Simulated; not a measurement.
# Lattice dynamics of F-terminated C(111) slab, 1 bilayer

How does F-terminated C(111) slab, 1 bilayer vibrate, and is this structure a minimum?

Program: an electronic-structure code. Level of theory: DFT PBE, scalar-relativistic, plane waves, PAW. Results are calculated unless marked as measured.

## 1. The structure

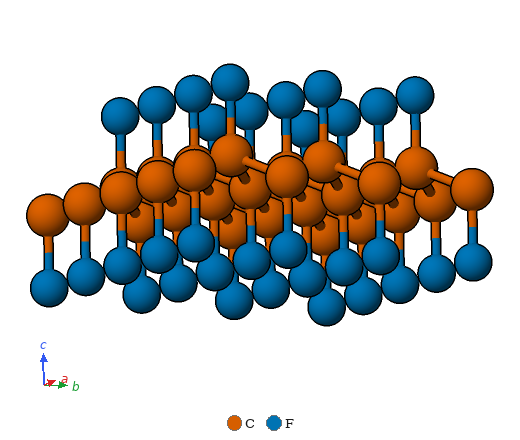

The starting structure, seen slightly off an axis (carbon orange, fluorine blue). 4×3×1 cells are drawn. Some periodic images of atoms are drawn too.

The cell holds 4 atoms: 2 C and 2 F. Cell: a = 2.524 Å, b = 2.524 Å, c = 16.275 Å, α = 90.0°, β = 90.0°, γ = 120.0°. Vacuum lies along c.

## 2. Bringing the structure to rest

Harmonic phonons are second derivatives at a point where the forces vanish, and they are wanted at zero stress, so atoms and cell are relaxed first.

The program solves this slab on a cell height of its own, 30.4 Å, in place of the one typed.

input.yaml reads:

```yaml
crystal:
  lattice:
    - [2.52437, 0.0, 0.0]
    - [-1.26219, 2.18617, 0.0]
    - [0.0, 0.0, 16.27529]
  atoms:
    - { symbol: C, position: [0.0, 0.0, 0.48417] }
    - { symbol: C, position: [0.333333, 0.666667, 0.51583] }
    - { symbol: F, position: [0.0, 0.0, 0.399379] }
    - { symbol: F, position: [0.333333, 0.666667, 0.600621] }
  periodic: [true, true, false]
kpoints:
  mp_grid: { grid: [9, 9, 1] }
hamiltonian:
  xc: pbe
scf:
  occupations: { method: gaussian, width: 0.02 }
output:
  forces: true
  stress: true
  eigenvalues: true
  write_density: true
  write_potential: true
  elf: true
  volumetric_format: npy
relax:
  adjacent_minimum: "off"
  f_tol: 0.005
  max_steps: 80
  cell: { stress_2d_tol: 0.02 }
```

Command:

```
> dft run input.yaml --threads 8 --pin off --max-ram 14336MiB --backend cpu --events-out ev --progress --plain --runs-dir out
```

Numbers of over 12 decimals in the logs are rounded to 6 here.

Output:

```text
Warning: crystal.periodic: the lattice vector that does not repeat stood 0.000° off the slab's normal, 16.275 Å along it as the deck builds it. The run solves the slab on a vector along the normal, 30.351 Å long, with every atom where it was (on the deck's vector they left 13.00 Å outside them, and the widest stretch free of ions among them is 1.38 Å). A fractional position that the run reports is one of the run's ce [...]
Warning: the atoms were moved onto the symmetric positions of the space group found under crystal.symmetry.tolerance 1.0e-5 (fractional; no operation is sought that the atoms, as they stand in a round, miss by more than twice it, and no atom is moved by as much as it), and the run uses the moved positions. Before a round's move an operation carried an atom to 1.26e-6 Å from where it should land, the largest such dist [...]
crystal.periodic: the lattice vector that does not repeat stood 0.000° off the slab's normal, 16.275 Å along it as the deck builds it. The run solves the slab on a vector along the normal, 30.351 Å long, with every atom where it was (on the deck's vector they left 13.00 Å outside them, and the widest stretch free of ions among them is 1.38 Å). A fractional position that the run reports is one of the run's cell, which [...]
Engine: dft, aarch64-unknown-linux-gnu
Pseudopotentials: kind: paw
Pseudopotential: C, paw, valence charge 4, recommended cutoff 420 eV (normal), C.paw
Pseudopotential: F, paw, valence charge 7, recommended cutoff 420 eV (normal), F.paw
Functional definition: PBE
  parameter kappa = 0.804
  parameter beta = 0.066725
  exchange = pbe_x(kappa = kappa, mu = beta*pi^2/3)
  correlation = pbe_c(beta = beta)
Crystal: 4 atoms, lattice volume = 167.496 Å³
Basis set: ecut = 420 eV, 3299 PW (Γ), exchange–correlation on 36×36×432 points (8 copies of the dense FFT grid, shifted against one another)
Bands: 15, of which v1, the nominal top of the filled ones, is band 11 counted from 1 (10 counted from 0)
Symmetry: 12 space group operations
Space group: P-3m1 (ITA 164), of the structure as read, at distance tolerance 5.5e-5 Å
k-points: 12 of 81
Non-local potential: C, projectors of the file, l = 0: 2, l = 1: 2, l = 2: 1
Non-local potential: F, projectors of the file, l = 0: 2, l = 1: 2, l = 2: 1
PAW form: soft (Blöchl's): semilocal exchange-correlation on the pseudo side does not see the compensation charge
PAW one-centre angular grid: C, 110 points (default); XC on 64 Gauss nodes
PAW one-centre angular grid: F, 110 points (default); XC on 64 Gauss nodes
Initial density: superposition of atomic densities (neutral atoms: chi_scale 0, normalization atom), corrected by the library's trained network
Initial wavefunctions: pseudopotential atomic-orbital guess
Functional: x = pbe(κ = 0.804, μ = 0.219515), c = pbe(β = 0.066725)
SCF iter   1: F=—  HF=-2116.201365 eV  |F-HF|=—  |Δ(HF+E_count)|=         —  Δρ=4.03e-3  dr2=1.06e-2  ethr=1.77e-3  ⟨swp⟩=12.4  Hψ=1654  notcnv=0
preconditioner: auto → Resta (q_TF=auto, 1.945 Å⁻¹)  ε∞=1.5  [insulator: Δε(μ)=3.059 eV  Ē_g=18.512 eV  σ=0.020 eV  W_gap=1.00  n_scr=18 (ndim 8)  ℏωp=13.5 eV  f_vac=0.796  D(μ)=0.00/eV (n_scr^D=0)  ε∞_Penn≈1.5  vacuum switching on, ρ_ref=2.5e-2 e/Å³]
SCF iter   2: F=—  HF=-2116.199599 eV  |F-HF|=—  |Δ(HF+E_count)|=   1.77e-3  Δρ=1.74e-3  dr2=2.16e-3  ethr=4.80e-5  ⟨swp⟩=4.1  Hψ=514  notcnv=0
SCF iter   3: F=—  HF=-2116.200190 eV  |F-HF|=—  |Δ(HF+E_count)|=   5.91e-4  Δρ=1.48e-4  dr2=2.39e-5  ethr=9.82e-6  ⟨swp⟩=5.0  Hψ=462  notcnv=0
SCF iter   4: F=—  HF=-2116.200324 eV  |F-HF|=—  |Δ(HF+E_count)|=   1.34e-4  Δρ=5.83e-5  dr2=7.18e-6  ethr=1.09e-7  ⟨swp⟩=5.2  Hψ=559  notcnv=0
SCF iter   5: F=—  HF=-2116.200322 eV  |F-HF|=—  |Δ(HF+E_count)|=   2.26e-6  Δρ=2.30e-5  dr2=5.68e-7  ethr=3.26e-8  ⟨swp⟩=2.7  Hψ=350  notcnv=0
SCF iter   6: F=—  HF=-2116.200322 eV  |F-HF|=—  |Δ(HF+E_count)|=   7.26e-8  Δρ=1.72e-5  dr2=3.15e-7  ethr=4.55e-10  ⟨swp⟩=20.3  Hψ=2156  notcnv=0
SCF iter   7: F=-2116.200322 eV  HF=-2116.200322 eV  |F-HF|=4.52e-9  |Δ(HF+E_count)|=   7.40e-8  Δρ=2.47e-6  dr2=8.05e-9  ethr=4.55e-10  ⟨swp⟩=9.9  Hψ=1565  notcnv=0
SCF 1 converged in 7 iterations: F = -2116.200322 eV  dr2 = 8.05e-9
  greatest PAW one-centre occupation: 0.935 electrons in one spin orbital (limit 2), on the F atom at site 3 (counted from 0), in its partial waves of l = 0
relax step   1: F+E_penalty+E_count = -2116.20032179 eV  Δ(F+E_penalty+E_count) = +0.000e0 eV  max|allowed force component| = 4.660e-1 eV/Å  Δτ_max = 0.0000 Å  P = +9.434 N/m  Ω = 167.496 Å³  fix = [c, alpha, beta]  reactions: c +0.000 N/m  (7 SCF iters, dr2 threshold 1.00e-7 eV, accepted)
Crystal: 4 atoms, lattice volume = 175.368 Å³
Basis set: ecut = 420 eV, 3503 PW (Γ), exchange–correlation on 36×36×432 points (8 copies of the dense FFT grid, shifted against one another)
Initial density: handed on by an earlier stage of this run
Initial wavefunctions: those handed on with the density
iter 1 solved again at ethr=2.08e-4 eV; its pass at ethr=3.10e-3 eV (dr2=4.58e-2 eV) is discarded
SCF iter   1: F=—  HF=-2116.292122 eV  |F-HF|=—  |Δ(HF+E_count)|=         —  Δρ=8.99e-3  dr2=4.63e-2  ethr=2.08e-4  ⟨swp⟩=3.5  Hψ=1629  notcnv=0
preconditioner: auto → Resta (q_TF=auto, 1.930 Å⁻¹)  ε∞=1.5  [insulator: Δε(μ)=3.123 eV  Ē_g=18.485 eV  σ=0.020 eV  W_gap=1.00  n_scr=18 (ndim 8)  ℏωp=13.2 eV  f_vac=0.805  D(μ)=0.00/eV (n_scr^D=0)  ε∞_Penn≈1.5  vacuum switching on, ρ_ref=2.5e-2 e/Å³]
SCF iter   2: F=—  HF=-2116.282851 eV  |F-HF|=—  |Δ(HF+E_count)|=   9.27e-3  Δρ=4.05e-3  dr2=8.21e-3  ethr=2.08e-4  ⟨swp⟩=4.2  Hψ=396  notcnv=0
SCF iter   3: F=—  HF=-2116.282001 eV  |F-HF|=—  |Δ(HF+E_count)|=   8.50e-4  Δρ=1.86e-3  dr2=1.34e-3  ethr=3.73e-5  ⟨swp⟩=3.8  Hψ=525  notcnv=0  defer=1
SCF iter   4: F=—  HF=-2116.282202 eV  |F-HF|=—  |Δ(HF+E_count)|=   2.01e-4  Δρ=3.38e-4  dr2=4.41e-5  ethr=6.08e-6  ⟨swp⟩=3.5  Hψ=414  notcnv=0
SCF iter   5: F=—  HF=-2116.282225 eV  |F-HF|=—  |Δ(HF+E_count)|=   2.30e-5  Δρ=2.15e-5  dr2=7.98e-7  ethr=2.00e-7  ⟨swp⟩=3.3  Hψ=408  notcnv=0
SCF iter   6: F=-2116.282225 eV  HF=-2116.282225 eV  |F-HF|=3.30e-8  |Δ(HF+E_count)|=   1.03e-8  Δρ=6.23e-6  dr2=2.71e-8  ethr=1.82e-9  ⟨swp⟩=21.3  Hψ=2101  notcnv=0
the search or the solves at the SCF's close seem to have found levels that the self-consistency loop had missed (the run counts 1). By its estimate they hold under 1e-12 electrons; where the run keeps them, the occupations were computed again with them
SCF 2 converged in 6 iterations: F = -2116.282225 eV  dr2 = 2.71e-8
[...]
[... from here on, the SCF cycles and remarks between the steps are left out ...]
relax step   4: F+E_penalty+E_count = -2116.28985708 eV  Δ(F+E_penalty+E_count) = -2.772e-4 eV  max|allowed force component| = 6.854e-2 eV/Å  Δτ_max = 0.0032 Å  P = +0.009 N/m  Ω = 177.384 Å³  energy of the carried Pulay correction = -1.548e-2 eV  fix = [c, alpha, beta]  reactions: c +0.000 N/m  (5 SCF iters, dr2 threshold 4.00e-7 eV, accepted)
relax step   5: F+E_penalty+E_count = -2116.28996131 eV  Δ(F+E_penalty+E_count) = -1.042e-4 eV  max|allowed force component| = 3.749e-3 eV/Å  Δτ_max = 0.0011 Å  P = +0.011 N/m  Ω = 177.388 Å³  energy of the carried Pulay correction = -1.548e-2 eV  fix = [c, alpha, beta]  reactions: c +0.000 N/m  (4 SCF iters, dr2 threshold 2.94e-7 eV, accepted)
relax step   6: F+E_penalty+E_count = -2116.31335572 eV  Δ(F+E_penalty+E_count) = -2.339e-2 eV  max|allowed force component| = 3.471e-3 eV/Å  Δτ_max = 0.0000 Å  P = +0.841 N/m  Ω = 177.388 Å³  fix = [c, alpha, beta]  reactions: c +0.000 N/m  stress off target by 8.41e-1 N/m on what of the cell is left free  SCF on the basis re-selected at this cell (its energy is not comparable with the rows above)  (7 SCF iters)
relax step   7: F+E_penalty+E_count = -2116.31263451 eV  Δ(F+E_penalty+E_count) = +7.212e-4 eV  max|allowed force component| = 1.241e-2 eV/Å  Δτ_max = 0.0003 Å  P = +0.014 N/m  Ω = 178.476 Å³  energy of the carried Pulay correction = -1.667e-3 eV  fix = [c, alpha, beta]  reactions: c +0.000 N/m  (5 SCF iters, dr2 threshold 4.00e-7 eV, accepted)
relax step   8: F+E_penalty+E_count = -2116.31261114 eV  Δ(F+E_penalty+E_count) = +2.336e-5 eV  max|allowed force component| = 4.480e-4 eV/Å  Δτ_max = 0.0002 Å  P = +0.000 N/m  Ω = 178.492 Å³  energy of the carried Pulay correction = -1.693e-3 eV  fix = [c, alpha, beta]  reactions: c +0.000 N/m  (4 SCF iters, dr2 threshold 9.63e-9 eV, accepted)
relax step   9: F+E_penalty+E_count = -2116.31439402 eV  Δ(F+E_penalty+E_count) = -1.783e-3 eV  max|allowed force component| = 1.991e-4 eV/Å  Δτ_max = 0.0000 Å  P = +0.023 N/m  Ω = 178.492 Å³  fix = [c, alpha, beta]  reactions: c +0.000 N/m  stress off target by 2.27e-2 N/m on what of the cell is left free  SCF on the basis re-selected at this cell (its energy is not comparable with the rows above)  (6 SCF iters)
relax step  10: F+E_penalty+E_count = -2116.31434942 eV  Δ(F+E_penalty+E_count) = +4.460e-5 eV  max|allowed force component| = 4.490e-5 eV/Å  Δτ_max = 0.0000 Å  P = -0.000 N/m  Ω = 178.523 Å³  energy of the carried Pulay correction = -4.531e-5 eV  fix = [c, alpha, beta]  reactions: c -0.000 N/m  (4 SCF iters, dr2 threshold 7.31e-10 eV, accepted)
iter 1 solved again at ethr=2.03e-7 eV; its pass at ethr=3.10e-3 eV (dr2=4.46e-5 eV) is discarded
SCF iter   1: F=—  HF=-2116.314284 eV  |F-HF|=—  |Δ(HF+E_count)|=         —  Δρ=1.25e-6  dr2=1.45e-9  ethr=2.03e-7  ⟨swp⟩=5.2  Hψ=2385  notcnv=0
eigensolver tolerance schedule: the retry pair's looser diagonalisation over-reported the residual by 30739.68 of it (diagonalisation noise at an unbounded share of the residual, at the tolerance the schedule requests for it); recorded, not acted on — ethr = c·dr2/N_el stays at c = 1.0e-1
SCF iter   2: F=—  HF=-2116.314349 eV  |F-HF|=—  |Δ(HF+E_count)|=   6.51e-5  Δρ=7.82e-7  dr2=6.87e-10  ethr=6.60e-12  ⟨swp⟩=5.8  Hψ=701  notcnv=0
SCF iter   3: F=—  HF=-2116.314349 eV  |F-HF|=—  |Δ(HF+E_count)|=  1.18e-10  Δρ=3.33e-7  dr2=9.40e-11  ethr=3.12e-12  ⟨swp⟩=2.8  Hψ=334  notcnv=0
SCF iter   4: F=—  HF=-2116.314349 eV  |F-HF|=—  |Δ(HF+E_count)|=  3.82e-11  Δρ=1.25e-7  dr2=1.20e-11  ethr=1.00e-12  ⟨swp⟩=2.4  Hψ=279  notcnv=0
SCF iter   5: F=-2116.314349 eV  HF=-2116.314349 eV  |F-HF|=1.09e-11  |Δ(HF+E_count)|=  6.37e-12  Δρ=2.00e-8  dr2=4.20e-13  ethr=1.00e-12  ⟨swp⟩=11.8  Hψ=1300  notcnv=0
SCF 11 converged in 5 iterations: F = -2116.314349 eV  dr2 = 4.20e-13
relax step  11: F+E_penalty+E_count = -2116.31434942 eV  Δ(F+E_penalty+E_count) = -9.641e-11 eV  max|allowed force component| = 3.075e-5 eV/Å  Δτ_max = 0.0000 Å  P = -0.000 N/m  Ω = 178.523 Å³  fix = [c, alpha, beta]  reactions: c -0.000 N/m  stress off target by 1.09e-5 N/m on what of the cell is left free  SCF on the basis re-selected at this cell (its energy is not comparable with the rows above)  (5 SCF iters)
basis re-selected at this cell: Δ(F+E_penalty+E_count) = -9.641e-11 eV, ΔP = +0.000 N/m vs the last step (what re-selecting the basis moved, of the pressure what is left beyond the Pulay correction that the steps carried, after the strain that the cell walked since its last selection, with what the two solves' SCF thresholds leave and, on support functions, any second-order correction that the steps lacked; it is no  [...]
WARN: The output density's exchange-correlation potential varies sharply where the density is thin. Do not read a vacuum level from v_tot or v_xc, or from such a field of the output density. On a cell that repeats whose density bears no net charge and no dipole along the vacuum's axis use v_es (v_loc + v_h of the components); under efield.dipole_correction with no amplitude use v_es + v_field, which holds any externa [...]
SCF converged after 5 iterations
Free energy (F): -2116.314349 eV
Harris-Foulkes:  -2116.314349 eV  (|F-HF|=1.09e-11)
Internal energy: -2116.314349 eV  (E = F + TS)
E sigma→0 (E₀):  -2116.314349 eV
Fermi energy:    -6.099070 eV
--- Per-component energies (eV) ---
  E_band       = -381.961322
  E_kinetic    = 590.985220
  E_local      = -46142.718726  (includes V_loc(G=0)·N_el)
  E_nonlocal   = 199.437307
  E_hartree    = 22718.135617
  E_xc         = -253.945805
  E_vxc        = -321.500791  (∫ρ·V_xc dr)
  E_paw        = -598.676446  (= ΣΔE_a)
  E_vpaw       = -144.439689  (= ΣTr[D̂ρ^β])
  E_aug_tail   = 0.004131  (compensation charges beyond the density's cutoff)
  E_ewald      = 21370.464351
  E_smearing   = -0.000000  (= −TS)
  E_closure    = -0.000000  (closes the sum)
  Σ components = -2116.314349   (vs F -2116.314349, Δ=0.00e0)
--- Forces (eV/Å), atoms counted from 1 ---
  atom   1  C     -0.00000000     0.00000000    -0.00003075
  atom   2  C      0.00000000    -0.00000000     0.00003075
  atom   3  F      0.00000000    -0.00000000     0.00001246
  atom   4  F     -0.00000000     0.00000000    -0.00001246
  max |Σ_I F_I| component: 7.86e-17 eV/Å
--- 2D stress c σ (N/m, compression-positive) ---
       -0.000011      -0.000000      -0.000000
       -0.000000      -0.000011       0.000000
       -0.000000       0.000000      -0.000000
  P = ½ c Tr σ = -0.0000 N/m
--- Band table (eV; the first three rows and the last of 12) ---
  k-point 0: bands = [... 7 lower, -10.8193, -10.8193, -7.7036, -7.7036, -4.4946, -0.3386, -0.3386, -0.2916]
  k-point 1: bands = [... 7 lower, -11.0273, -10.8641, -8.4604, -7.9778, -3.9026, -0.2872 (-0.2872°), 0.0834, 0.2530]
  k-point 2: bands = [... 7 lower, -11.5128, -10.9948, -9.8279, -8.4820, -3.0341, -0.0470 (-0.0470°), 1.0734, 1.3777]
  k-point 11: bands = [... 7 lower, -12.7233, -11.3562, -11.3562, -10.6777, 1.2413, 1.2413, 3.2600, 4.6927]
  ° read free of the cell's end (the report's vacuum.weakly_bound_levels)
--- Relaxed structure (8 steps of the walk, 8 accepted, 3 SCFs on fresh bases) ---
  F+E_penalty+E_count = -2116.31434942 eV   max|allowed force component| = 3.075e-5 eV/Å   (the final SCF, on the basis selected at the relaxed cell)
  cell:  # Å, volume = 178.5226 Å³
    - [2.606142, 2.9802608816563454e-6, 0]
    - [-1.303074, 2.256984, 0]
    - [0, 0, 30.35054382036]
  atoms:
    - { symbol: C, position: [-2.5442593334473442e-17, 2.0816655241942083e-17, 0.260008] }
    - { symbol: C, position: [0.333333, 0.666667, 0.276236] }
    - { symbol: F, position: [-2.5442593334473442e-17, 2.0816655241942083e-17, 0.214806] }
    - { symbol: F, position: [0.333333, 0.666667, 0.321438] }
```

The job ended after 5.5 s (8 threads of Arm Neoverse V2, shared host; peak memory 0.49 GiB).

Step by step:

| step | energy less that of the first step (eV) | largest force component (eV/Å) | volume (Å³) |
| --- | --- | --- | --- |
| 1 | 0.0000 | 0.4660 | 167.50 |
| 2 | -0.0819 | 0.5713 | 175.37 |
| 3 | -0.0893 | 0.2548 | 176.64 |
| 4 | -0.0895 | 0.0685 | 177.38 |
| 5 | -0.0896 | 0.0037 | 177.39 |
| 6* | -0.1130 | 0.0035 | 177.39 |
| 7 | -0.1123 | 0.0124 | 178.48 |
| 8 | -0.1123 | 0.0004 | 178.49 |
| 9* | -0.1141 | 0.0002 | 178.49 |
| 10 | -0.1140 | 0.0000 | 178.52 |
| 11* | -0.1140 | 0.0000 | 178.52 |

Relaxation steps marked * repeat the geometry before them on a plane-wave basis chosen anew for their cell, so energy and pressure can jump there.

Forces are held to the 12 operations that the run works with; a distortion that breaks them can't arise in this run.

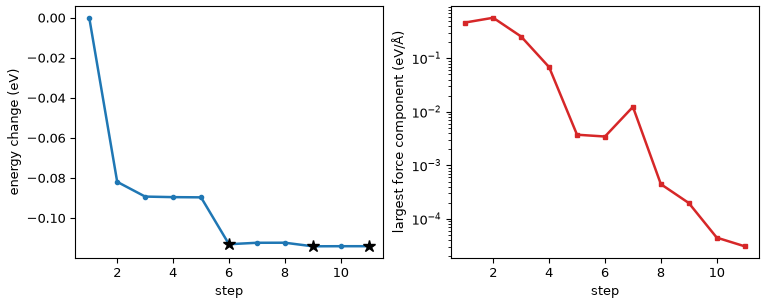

Energy and largest force along the relaxation. Stars mark steps on a basis chosen anew.

| cell as run | before | after | change |
| --- | --- | --- | --- |
| a (Å) | 2.524 | 2.606 | +3.2 % |
| b (Å) | 2.524 | 2.606 | +3.2 % |

The atoms that moved most (Å, along periodic axes as changes of fractional coordinates times the final cell, across vacuum about the mean position):

| atom | dx | dy | dz | length |
| --- | --- | --- | --- | --- |
| F4 | 0.000 | 0.000 | -0.019 | 0.019 |
| F3 | 0.000 | 0.000 | 0.019 | 0.019 |
| C1 | 0.000 | 0.000 | 0.011 | 0.011 |
| C2 | 0.000 | 0.000 | -0.011 | 0.011 |

Final coordinates:

```cif
data_structure
_symmetry_space_group_name_H-M 'P 1'
_symmetry_Int_Tables_number 1
_cell_length_a 2.6061
_cell_length_b 2.6061
_cell_length_c 30.3505
_cell_angle_alpha 90.000
_cell_angle_beta 90.000
_cell_angle_gamma 120.000
_cell_volume 178.52
loop_
_atom_site_label
_atom_site_type_symbol
_atom_site_fract_x
_atom_site_fract_y
_atom_site_fract_z
_atom_site_occupancy
C1 C 0.00000 0.00000 0.26001 1
C2 C 0.33333 0.66667 0.27624 1
F3 F 0.00000 0.00000 0.21481 1
F4 F 0.33333 0.66667 0.32144 1
```

This step gave:

- gap on the k-mesh: 3.209 eV
- direct gap on mesh: 3.209 eV
- area per atom: 1.471 Å²

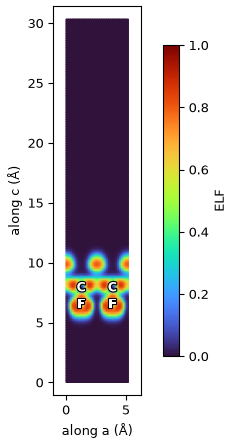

ELF in the ac plane at fractional y = 0.000, with atoms of C and F within 0.2 Å of it. It is the smooth field of the valence electrons, not physical close to the nuclei. The map starts off the cell's origin, so that atoms lie inside it.

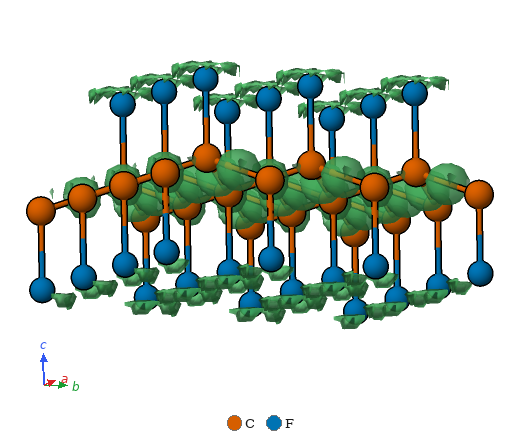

Surface of ELF = 0.85. 3×3×1 cells are drawn.

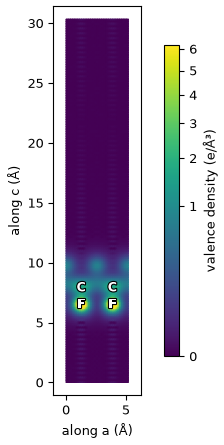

Valence density in the ac plane at fractional y = 0.000, with atoms of C and F within 0.2 Å of it. It is the smooth field of the valence electrons, not physical close to the nuclei. The map starts off the cell's origin, so that atoms lie inside it. The colour scale is stretched toward low values.

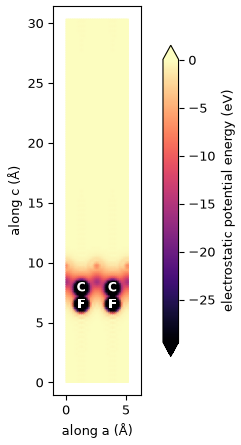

Electrostatic potential energy in the ac plane at fractional y = 0.000, with atoms of C and F within 0.2 Å of it. With pseudopotentials it is smooth inside the atoms' cores, unlike the true potential. The map starts off the cell's origin, so that atoms lie inside it.

## 3. Tight relaxation

Phonons need a cell at rest on their own settings, so the relaxation is repeated with tight tolerances on forces and stress on the k mesh and occupations of the first response run.

input.yaml reads:

```yaml
crystal:
  lattice:
    - [2.6061419075, 2.9803e-06, 0.0]
    - [-1.3030735348, 2.2569836077, 0.0]
    - [0.0, 0.0, 30.3505438204]
  atoms:
    - { symbol: C, position: [0.0, 0.0, 0.26000765] }
    - { symbol: C, position: [0.3333333333, 0.6666666667, 0.2762361187] }
    - { symbol: F, position: [0.0, 0.0, 0.2148061178] }
    - { symbol: F, position: [0.3333333333, 0.6666666667, 0.3214376509] }
  periodic: [true, true, false]
kpoints:
  mp_grid: { grid: [12, 12, 1] }
hamiltonian:
  xc: pbe
scf:
  occupations: { method: fixed }
output:
  forces: true
  stress: true
  eigenvalues: true
relax:
  adjacent_minimum: "off"
  f_tol: 0.001
  max_steps: 60
  cell: { stress_2d_tol: 0.002 }
```

Output:

```text
[...]
Crystal: 4 atoms, lattice volume = 178.523 Å³
Basis set: ecut = 420 eV, 3575 PW (Γ), exchange–correlation on 36×36×432 points (8 copies of the dense FFT grid, shifted against one another)
Bands: 15, of which v1, the nominal top of the filled ones, is band 11 counted from 1 (10 counted from 0)
Symmetry: 12 space group operations
[...]
k-points: 19 of 144
[...]
cell:  # Å, volume = 178.5226 Å³
    - [2.606142, 2.9803199122877772e-6, 0.0]
    - [-1.303074, 2.256984, 0.0]
    - [0.0, 0.0, 30.3505438204]
  atoms:
    - { symbol: C, position: [9.251858539620035e-18, -5.0885221963063406e-17, 0.26000765] }
    - { symbol: C, position: [0.333333, 0.666667, 0.276236] }
    - { symbol: F, position: [9.251858539620035e-18, -5.0885221963063406e-17, 0.2148061178] }
    - { symbol: F, position: [0.333333, 0.666667, 0.321438] }
[key lines of the parts left out:]
SCF converged after 7 iterations
Free energy (F): -2116.314672 eV
Fermi energy:    -7.703682 eV
P = ½ c Tr σ = 0.0008 N/m
```

Run time: 2 s. Hardware: 8 threads; peak memory 0.51 GiB.

Little changed from the start: no atom moved by 0.005 Å and no cell edge by 0.1 %.

The largest force component left is 0.68 meV/Å, within the tolerances set.

(Continued in part 2 of 2.)

[Logs are printed without paths, hosts, clocks, repeated set-up lines and the standing remarks that a program may print on its own settings, such as how far it seeks lower states.]

[Hosts, paths, dates, database ids (printed as entryN), source tags and the programs' standing remarks are cut or masked in the printed files.]
